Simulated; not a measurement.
**CH5BS···H2O: density, localisation and related maps**

The calculation's input:

```
crystal:
  periodic: [false, false, false]
  atoms:
    - { symbol: B, position_ang: [0.0, 0.0, 0.0] }
    - { symbol: O, position_ang: [0.0, 0.0, 1.76] }
    - { symbol: H, position_ang: [-0.9095, -0.2814, 2.0971] }
    - { symbol: C, position_ang: [1.3856, 0.0, -0.8] }
    - { symbol: H, position_ang: [1.7152, -1.0462, -0.9702] }
    - { symbol: H, position_ang: [1.2491, 0.508, -1.7774] }
    - { symbol: H, position_ang: [2.1552, 0.5381, -0.2082] }
    - { symbol: H, position_ang: [-1.0305, 0.0, -0.595] }
    - { symbol: S, position_ang: [0.0982, 2.076, 0.6906] }
    - { symbol: H, position_ang: [0.6507, 2.1151, 1.9763] }
    - { symbol: H, position_ang: [0.0529, 1.1186, 1.6867] }
basis:
  gaussian: { orbitals: "6-31G*" }
hamiltonian:
  xc: b3lyp
  dispersion: d4
relax:
  f_tol: 0.15
  max_steps: 25
  restrain:
    - { distance: [0, 8], at: 1.89, k: 30.0 }
    - { distance: [10, 1], at: 1.01, k: 30.0 }
    - { distance: [0, 1], at: 2.61, k: 30.0 }
    - { distance: [10, 8], at: 2.6, k: 30.0 }
output:
  orbitals: {}
```

Command:

```sh
dft run input.yaml --threads 1 --pin off --max-ram 2048MiB --backend cpu --events-out ev --progress --plain --runs-dir out
```

The fields are those of the run's last geometry, not of the input's.

Not at a stationary point (largest force 0.7 eV/Å).

All numbers below come from an electronic-structure code, RKS B3LYP-D4/6-31G*.

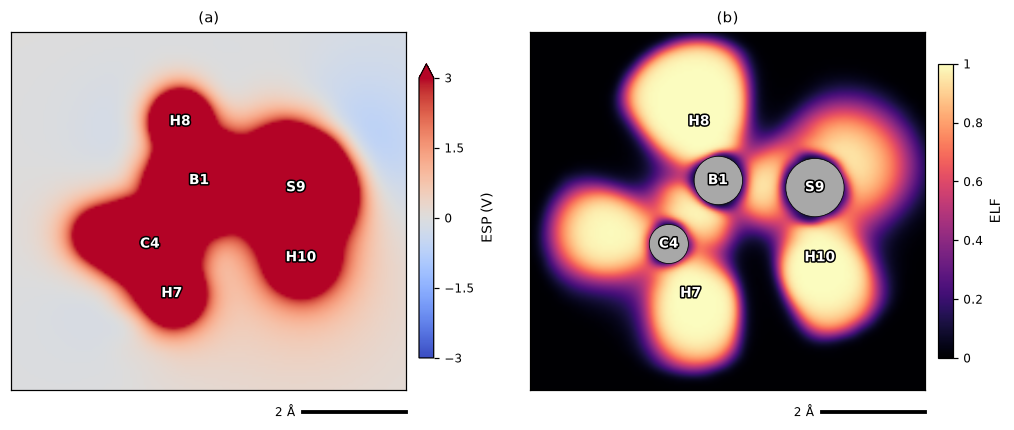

Figure 1. (a) molecular electrostatic potential; (b) electron localisation function on the plane of atoms B1, S9 and H10. Grey discs cover the atomic cores in the ELF map.

### What does the map show?

- The plane passes through B, C, H and S nuclei.
- C–B (1.56 Å): the ELF peaks at about 1 between the atoms: a covalent bond.
- B–S (1.87 Å): the ELF peaks at about 0.95 between the atoms (localised, covalent bonding).
- C–H (1.10 Å): the ELF climbs to about 1 towards the hydrogen, as it does in any bond to H (a covalent bond by its length).
- B–H (1.19 Å): the ELF climbs to about 1 towards the hydrogen: an ordinary covalent bond to hydrogen.
- S–H (1.35 Å): the ELF climbs to about 1 towards the hydrogen.
- The ELF also peaks beside S9, away from the bonds: lone-pair regions.
- Outside the dense part of the complex the potential is most negative (−0.6 V) near S9.

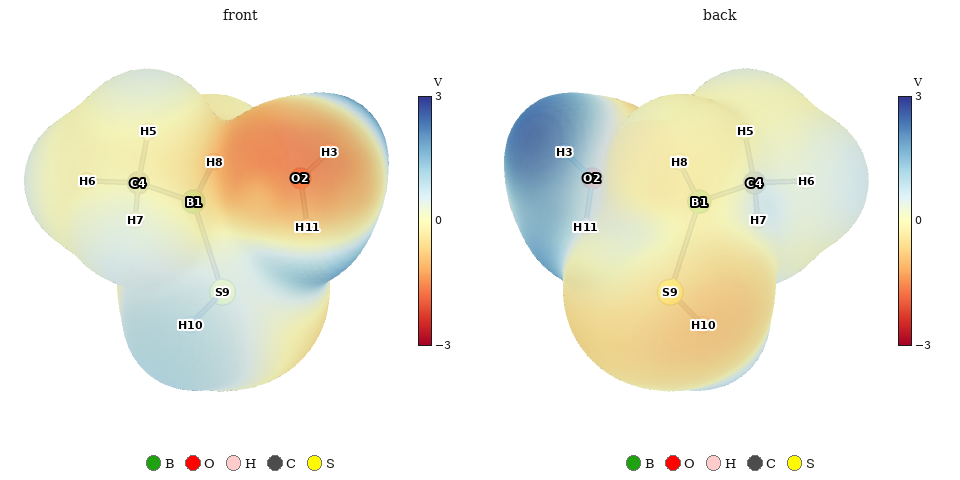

Figure 2. The molecular electrostatic potential painted on the density surface at 0.002 e/bohr³, seen from the front and from behind; the colour scale runs from red (negative) to blue (positive).

### Which sites attract a positive test charge, and which a negative one?

A positive charge is drawn to the negative regions and a negative charge to the positive ones. The most negative region (about −1.6 V) lies over O2, the most positive (about +2.4 V) over H3. O2 is a likely acceptor of a hydrogen bond.

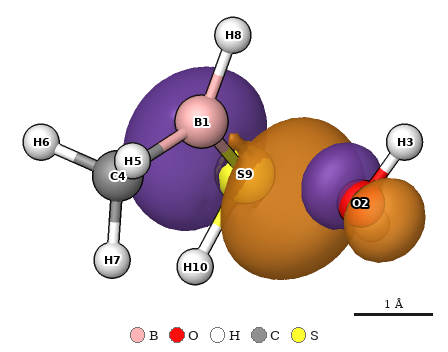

Figure 3. The HOMO at ±0.15 Å⁻³ᐟ² (orange and purple are the two phases), seen from one side.

### Where does this orbital lie, and at what energy?

Its weight (Hirshfeld) is mainly on S9 (about 75 %), O2 (about 10 %) and B1 (about 5 %); largely a lone pair of S9. Its energy is −7.32 eV.

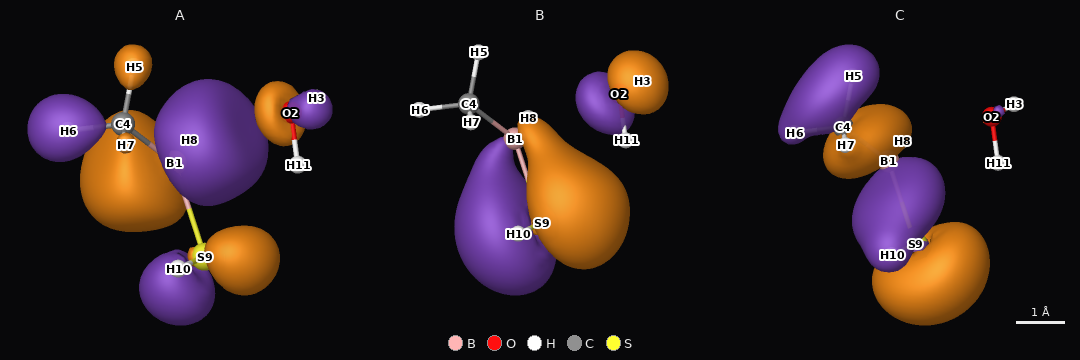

Figure 4. Three frontier orbitals at ±0.1 Å⁻³ᐟ² (orange and purple are the two phases), in no order.

### Order the three orbitals by energy and name them.

C is the HOMO−1 (−8.39 eV). It lies mainly on S9 (about 55 %), C4 (about 15 %) and B1 (about 15 %). B is the HOMO (−7.32 eV). By Hirshfeld shares it lies mainly on S9 (about 75 %), O2 (about 10 %) and B1 (about 5 %); largely a lone pair of S9. A is the LUMO (−0.29 eV). Its weight (Hirshfeld) is mainly on B1 (about 50 %), S9 (about 15 %), C4 (about 10 %) and H8 (about 5 %).

### What is the HOMO–LUMO gap?

7.03 eV between the orbital energies.

A run of the B3LYP-D4/6-31G* relaxation behind this (11 atoms in its input) took 49 s (wall time) on one thread of Arm Neoverse V2, with a peak memory of 0.15 GiB. The host was shared with other jobs. The program was a development build.
